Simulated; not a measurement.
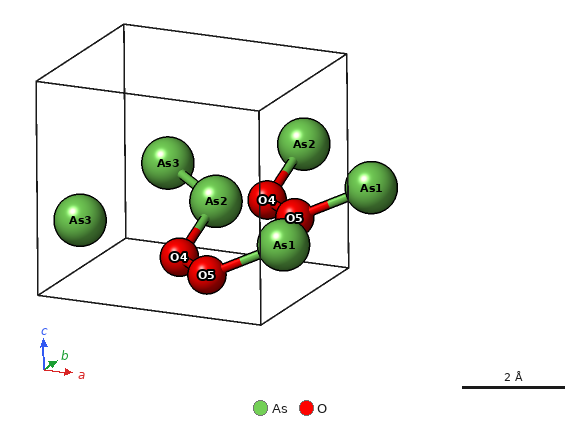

Crystalline As3O2 (built on the random type) (coarse preliminary run), before the relaxation. A ball-and-stick model of the cell of the calculation, repeated 1 × 2 × 1 with one cell outlined, seen slightly off an axis.

Case: random cell with space group Cm (No. 8).

Method: DFT PBE, scalar-relativistic, plane waves, PAW.

The input:
```yaml
crystal:
  lattice:
    - [3.3259327347, -3.4353725737, 0.0]
    - [3.3259327347, 3.4353725737, 0.0]
    - [-0.1478781655, 0.0, 4.3877638919]
  atoms:
    - { symbol: As, position: [0.933124924, 0.433124924, 0.25] }
    - { symbol: As, position: [0.433124924, 0.933124924, 0.25] }
    - { symbol: As, position: [0.1376154913, 0.1376154913, 0.3333333333] }
    - { symbol: O, position: [0.3981614226, 0.6018385774, 0.0727610823] }
    - { symbol: O, position: [0.6018385774, 0.3981614226, 0.0727610823] }
basis:
  ecutwfc: 420
kpoints:
  mp_grid: { grid: [4, 4, 4] }
hamiltonian:
  xc: pbe
scf:
  occupations: { method: gaussian, width: 0.1 }
  lower_state_search: "off"
output:
  forces: true
  stress: true
  eigenvalues: true
relax:
  adjacent_minimum: "off"
  f_tol: 0.04
  max_steps: 70
  cell: { stress_tol: 0.4 }
```

Question: Predict the outcome.

Answer: The largest move relative to the cell is that of As3, 0.91 Å along [−1 −1 −1]. By element the largest moves are As 0.91 Å, O 0.51 Å. Cell: a = b 4.782 → 5.781 Å (+20.9 %), c 4.390 → 3.036 Å (−30.9 %), α 91.3° → 84.0°, β 91.3° → 84.0°, γ 91.9° → 74.9°. Volume −3.2 %. Some distances before and after: As1–As1 4.390 → 3.036 Å, As1–As2 3.326 → 4.606 Å, As1–O4 2.489 → 3.173 Å, As1–As3 1.784 → 2.425 Å. Bond angles that change, for instance: As3–As1–O5 122.1° → 80.1°, As1–As3–As2 148.6° → 107.3°, As1–O5–O4 125.6° → 116.4°. The space group stays Cm (No. 8). Over 28 accepted moves (32 points after the start) the energy falls by 10.792 eV per cell of the calculation. The largest force component goes from 18 to 0.031 eV/Å. The pressure goes from 52.45 to 0.15 GPa. The line search rejected the trial step at point 12 of the run. The SCF was repeated 3 times at an unchanged geometry on a basis and grid sized afresh for the cell, which shifted the energy by 0.108 eV per cell of the calculation at most.

The structure at the end:

```xyz
5
Lattice="4.5790 -3.5154 0.3060 4.5790 3.5154 0.3060 0.2001 0.0000 3.0289" Properties=species:S:1:pos:R:3 pbc="T T T"
As    6.4980   -1.5624    0.9005
As    6.4980    1.5624    0.9005
As    0.4889    0.0000    0.7331
O     4.8208    0.7296    0.9816
O     4.8208   -0.7296    0.9816
```

The end point in the same view:

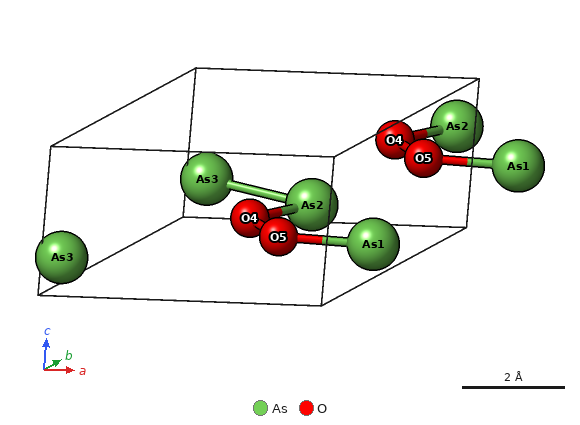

Time and hardware: the PBE cell relaxation behind this (5 atoms in its input) took 3.7 min of wall time on one thread (processor not recorded). The program was a development build.
